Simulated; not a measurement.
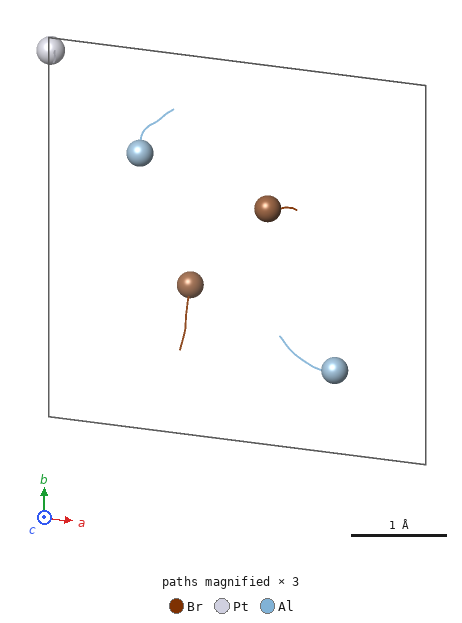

First-principles dynamics of a 5-atom cell of Al$_{2}$PtBr$_{2}$, 30 fs long. Lines trace each atom's path, in the colour of its element; spheres stand at the starting positions. The excursions are magnified 3 times. Seen along the c axis in the simulation cell.

These are results of DFT, PAW plane waves, PBE, not measurements. Settings: plane-wave cutoff 420 eV; k-point mesh 4 × 4 × 3; Fermi-Dirac smearing 0.05 eV; Langevin thermostat (NVT); set temperature 1200 K; time step 0.5 fs.

Describe the motion.

In the second half of the run the atoms are, in the root-mean-square, this far from where they began (common drift taken out): Br 0.17 Å, Al 0.17 Å, Pt 0.07 Å. The run lasts only 30 fs, too short to tell vibration from diffusion.

Cost: 54 s on 2 threads of AMD EPYC 9R14 (Zen 4), with other jobs on the host, peak memory 0.46 GiB.
